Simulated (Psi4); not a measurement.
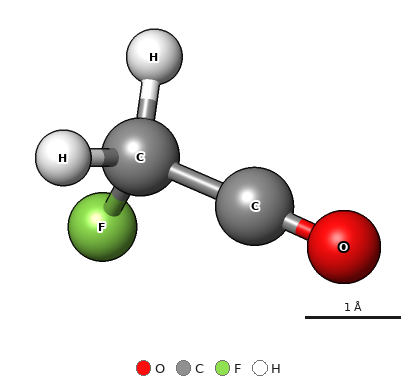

*The input geometry (ball-and-stick view, seen at a tilt).*

Excited-state calculation, with input and output: C₂H₂FO (charge +1)

System: C₂H₂FO, charge +1.
Method: TDDFT (PBE)/6-31G*, RKS (Psi4 1.11).

The geometry comes from this level: GFN2-xTB.

## Input file (input.in)
```python
memory 1600 MB

molecule m {
  1 1
  O     -1.265800    -1.593990     0.417170
  C     -0.611290    -0.722430     0.216160
  C      0.249990     0.369390    -0.063400
  F      1.209080     0.002270    -0.941840
  H      0.742170     0.725860     0.870880
  H     -0.324150     1.218910    -0.498970
  symmetry c1
}

set globals {
  basis                6-31G*
  reference            rks
  puream               true
  scf_type             pk
  dft_radial_points    99
  dft_spherical_points 590
  save_jk              true
}

from psi4.driver.procrouting.response.scf_response import tdscf_excitations
result, w = energy('pbe', return_wfn=True)
states = tdscf_excitations(w, states=1, tda=False)
```

Hardware: 1 thread of Intel Xeon (Granite Rapids), 16 GiB of memory available, shared host.

Launch command:
```bash
psi4 input.in input.out -n 1
```

## Output
```
Psi4 1.11 release

   => Loading Basis Set <=

    Name: 6-31G*
    Role: ORBITAL
    Keyword: BASIS

         ---------------------------------------------------------
                                   SCF
                              RKS Reference
                        1 Threads,   1525 MiB Core
         ---------------------------------------------------------

  ==> Geometry <==

    Molecular point group: c1
    Full point group: C1

    Geometry (in Angstrom), charge = 1, multiplicity = 1:

       Center              X                  Y                   Z               Mass
    ------------   -----------------  -----------------  -----------------  -----------------
         O           -1.246293316778    -1.139481414295     0.564901024033    15.994914619570
         C           -0.591783316778    -0.267921414295     0.363891024033    12.000000000000
         C            0.269496683222     0.823898585705     0.084331024033    12.000000000000
         F            1.228586683222     0.456778585705    -0.794108975967    18.998403162730
         H            0.761676683222     1.180368585705     1.018611024033     1.007825032230
         H           -0.304643316778     1.673418585705    -0.351238975967     1.007825032230

  Running in c1 symmetry.

  Rotational constants: A =      1.21018  B =      0.16073  C =      0.14592 [cm^-1]
  Rotational constants: A =  36280.30275  B =   4818.69267  C =   4374.56976 [MHz]
  Nuclear repulsion =  108.357207028323501

  Charge       = 1
  Multiplicity = 1
  Electrons    = 30
  Nalpha       = 15
  Nbeta        = 15

  ==> Algorithm <==

  SCF Algorithm Type is PK.
  DIIS enabled.
  MOM disabled.
  Fractional occupation disabled.
  Guess Type is SAD.
  Energy threshold   = 1.00e-06
  Density threshold  = 1.00e-06
  Integral threshold = 1.00e-12

  ==> Primary Basis <==

  Basis Set: 6-31G*
    Blend: 6-31G*
    Number of shells: 28
    Number of basis functions: 60
    Number of Cartesian functions: 64
    Spherical Harmonics?: true
    Max angular momentum: 2

  ==> DFT Potential <==

   => LibXC <=

    Version 7.1.2

   => Composite Functional: PBE <=

    PBE GGA Exchange-Correlation Functional

    Deriv               =              1
    GGA                 =           TRUE
    Meta                =          FALSE

    Exchange Hybrid     =          FALSE
    MP2 Hybrid          =          FALSE

   => Exchange Functionals <=

    1.0000     XC_GGA_X_PBE

   => Correlation Functionals <=

    1.0000     XC_GGA_C_PBE

   => LibXC Density Thresholds  <==

    XC_GGA_C_PBE:  1.00E-12
    XC_GGA_X_PBE:  1.00E-15

   => Molecular Quadrature <=

    Radial Scheme          =       TREUTLER
    Pruning Scheme         =           NONE
    Nuclear Scheme         =       TREUTLER

    Blocking Scheme        =         OCTREE
    BS radius alpha        =              1
    Pruning alpha          =              1
    Radial Points          =             99
    Spherical Points       =            590
    Total Points           =         331406
    Total Blocks           =           2436
    Max Points             =            256
    Max Functions          =             59
    Weights Tolerance      =       1.00E-15

  ==> Integral Setup <==

  Using in-core PK algorithm.
   Calculation information:
      Number of atoms:                   6
      Number of AO shells:              28
      Number of primitives:             68
      Number of atomic orbitals:        64
      Number of basis functions:        60

      Integral cutoff                 1.00e-12
      Number of threads:                 1

  Performing in-core PK
  Using 3350730 doubles for integral storage.
  We computed 78771 shell quartets total.
  Whereas there are 82621 unique shell quartets.

  ==> DiskJK: Disk-Based J/K Matrices <==

    J tasked:                  Yes
    K tasked:                   No
    wK tasked:                  No
    Memory [MiB]:              630
    Schwarz Cutoff:          1E-12

  Cached 100.0% of DFT collocation blocks in 0.502 [GiB].

  Minimum eigenvalue in the overlap matrix is 3.6867194971E-03.
  Reciprocal condition number of the overlap matrix is 8.3775354294E-04.
    Using symmetric orthogonalization.

  ==> Pre-Iterations <==

  SCF Guess: Superposition of Atomic Densities via on-the-fly atomic UHF (no occupation information).

   -------------------------
    Irrep   Nso     Nmo
   -------------------------
     A         60      60
   -------------------------
    Total      60      60
   -------------------------

  ==> Iterations <==

                        Total Energy        Delta E     RMS |[F,P]|

   @RKS iter SAD:  -251.92522951407025   -2.51925e+02   0.00000e+00
   @RKS iter   1:  -251.76280526587379    1.62424e-01   7.14445e-03 DIIS/ADIIS
   @RKS iter   2:  -251.52943604478449    2.33369e-01   1.50026e-02 DIIS/ADIIS
   @RKS iter   3:  -251.80626975686948   -2.76834e-01   4.52692e-03 DIIS/ADIIS
   @RKS iter   4:  -251.83779969209226   -3.15299e-02   1.00539e-03 DIIS/ADIIS
   @RKS iter   5:  -251.83923000280345   -1.43031e-03   2.68314e-04 DIIS/ADIIS
   @RKS iter   6:  -251.83932563080671   -9.56280e-05   1.18621e-04 DIIS/ADIIS
   @RKS iter   7:  -251.83934209597828   -1.64652e-05   2.62386e-05 DIIS
   @RKS iter   8:  -251.83934345756148   -1.36158e-06   4.82632e-06 DIIS
   @RKS iter   9:  -251.83934349372032   -3.61588e-08   6.30197e-07 DIIS
  Energy and wave function converged.

  ==> Post-Iterations <==

   Electrons on quadrature grid:
      Ntotal   =   30.0000001524 ; deviation = 1.524e-07

    Orbital Energies [Eh]
    ---------------------

    Doubly Occupied:

       1A    -24.525930     2A    -19.197626     3A    -10.361366
       4A    -10.281544     5A     -1.396555     6A     -1.369789
       7A     -1.009580     8A     -0.801689     9A     -0.762426
      10A     -0.760592    11A     -0.751511    12A     -0.701420
      13A     -0.695444    14A     -0.575507    15A     -0.551387

    Virtual:

      16A     -0.391941    17A     -0.365819    18A     -0.198916
      19A     -0.127426    20A     -0.116517    21A     -0.107300
      22A      0.028891    23A      0.189080    24A      0.196083
      25A      0.249276    26A      0.268471    27A      0.396241
      28A      0.412766    29A      0.467979    30A      0.496746
      31A      0.539380    32A      0.643301    33A      0.660308
      34A      0.665989    35A      0.882172    36A      0.932936
      37A      0.941465    38A      1.007823    39A      1.064805
      40A      1.073782    41A      1.099616    42A      1.115859
      43A      1.365095    44A      1.424267    45A      1.455252
      46A      1.475259    47A      1.514925    48A      1.572715
      49A      1.583161    50A      1.724297    51A      1.777290
      52A      1.815365    53A      1.845436    54A      2.012604
      55A      2.093449    56A      2.433394    57A      2.477077
      58A      2.621477    59A      2.718731    60A      2.837600

    Final Occupation by Irrep:
              A
    DOCC [    15 ]
    NA   [    15 ]
    NB   [    15 ]

  @RKS Final Energy:  -251.83934349372032

   => Energetics <=

    Nuclear Repulsion Energy =            108.3572070283235007
    One-Electron Energy =                -551.4779982580871547
    Two-Electron Energy =                 221.2786942934787362
    DFT Exchange-Correlation Energy =     -29.9972465574354032
    Empirical Dispersion Energy =           0.0000000000000000
    VV10 Nonlocal Energy =                  0.0000000000000000
    Total Energy =                       -251.8393434937203210

Computation Completed

Properties will be evaluated at   0.000000,   0.000000,   0.000000 [a0]

Properties computed using the SCF density matrix

 Multipole Moments:

 ------------------------------------------------------------------------------------
     Multipole            Electronic (a.u.)      Nuclear  (a.u.)        Total (a.u.)
 ------------------------------------------------------------------------------------

 L = 1.  Multiply by 2.5417464519 to convert [e a0] to [Debye]
 Dipole X            :          0.0600773           -0.7365261           -0.6764488
 Dipole Y            :         -1.5818559            2.2389591            0.6571033
 Dipole Z            :         -0.6158951            1.3774814            0.7615863
 Magnitude           :                                                    1.2121804

 ------------------------------------------------------------------------------------

	total time  =          5 seconds =       0.08 minutes

******************************************************************************************
**********                               WARNING                                **********
**********       The names of excited state variables changed between 1.5       **********
**********     and 1.6. For a quick solution, remove the symmetry specifier     **********
**********   from the variable name. For full details, see 'Notes on Psivars'   **********
**********                        in the documentation.                         **********
******************************************************************************************

         ---------------------------------------------------------
                         TDSCF excitation energies
         ---------------------------------------------------------

  ==> Options <==

     Residual threshold  : 1.0000e-04
     Initial guess       : denominators
     Reference           : RHF
     Solver type         : RPA (Hamiltonian)

  ==> Requested Excitations <==

      1 singlet states with A symmetry

  ==> Seeking the lowest 1 singlet states with A symmetry

                        Generalized Hamiltonian Solver

  ==> Options <==

    Max number of iterations        = 60
    Eigenvector tolerance           = 1.0000e-04
    Max number of expansion vectors = 200

  => Iterations <=
                              Max[D[value]]     Max[|R|]   # vectors
  HamiltonianSolver iter   1:   1.64736e-01  6.17334e-02      4
  HamiltonianSolver iter   2:   9.75762e-04  1.90907e-02      5
  HamiltonianSolver iter   3:   4.87228e-05  5.69500e-03      7
  HamiltonianSolver iter   4:   4.14747e-06  1.57669e-03      9
  HamiltonianSolver iter   5:   3.37469e-07  4.02953e-04     11
  HamiltonianSolver iter   6:   2.10328e-08  1.25457e-04     13
  HamiltonianSolver iter   7:   1.41290e-09  4.13813e-05     15      Converged

******************************************************************************************
**********                               WARNING                                **********
**********  Length-gauge rotatory strengths are **NOT** gauge-origin invariant  **********
******************************************************************************************

                                    Excitation Energy         Total Energy        Oscillator Strength             Rotatory Strength
     #   Sym: GS->ES (Trans)        au              eV              au          au (length)    au (velocity)    au (length)    au (velocity)
    ---- -------------------- --------------- --------------- --------------- --------------- --------------- --------------- ---------------
     1        A->A (1 A)       0.16371         4.45469        -251.67564       0.0002          0.0010         -0.0000          0.0000

Contributing excitations and de-excitations
Only contributions with abs(coeff) > 1.00e-01 will be printed:

Excited State    1 (1 A):   0.16371 au   278.32 nm f = 0.0002
  Sums of squares: Xssq =  1.000433e+00; Yssq =  4.328573e-04; Xssq - Yssq =  1.000000e+00
     15a  ->  16a     0.999637 (99.927%)

******************************************************************************************
**********                               WARNING                                **********
**********       The names of excited state variables changed between 1.5       **********
**********     and 1.6. For a quick solution, remove the symmetry specifier     **********
**********   from the variable name. For full details, see 'Notes on Psivars'   **********
**********                        in the documentation.                         **********
******************************************************************************************

    Psi4 run time: 0:00:11.10
```

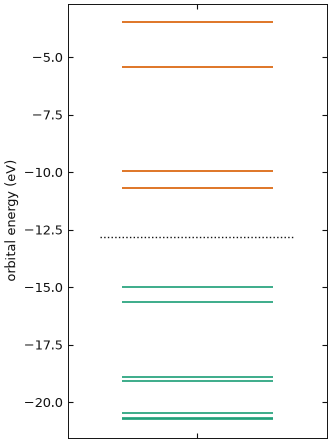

*Orbital energies near the frontier; the dotted line parts filled from empty levels, and levels within 0.02 eV of each other stand side by side.*

Highest filled −15.00 eV, lowest empty −10.67 eV, 4.33 eV apart.

## Summary

| quantity | value |
| --- | --- |
| outcome | converged |
| total energy | −251.839343 hartree |
| basis functions | 60 |
| HOMO | −15.00 eV |
| LUMO | −10.67 eV |
| lowest excitation | 4.45 eV |
| wall time | 12 s |
| peak memory | 0.77 GiB |
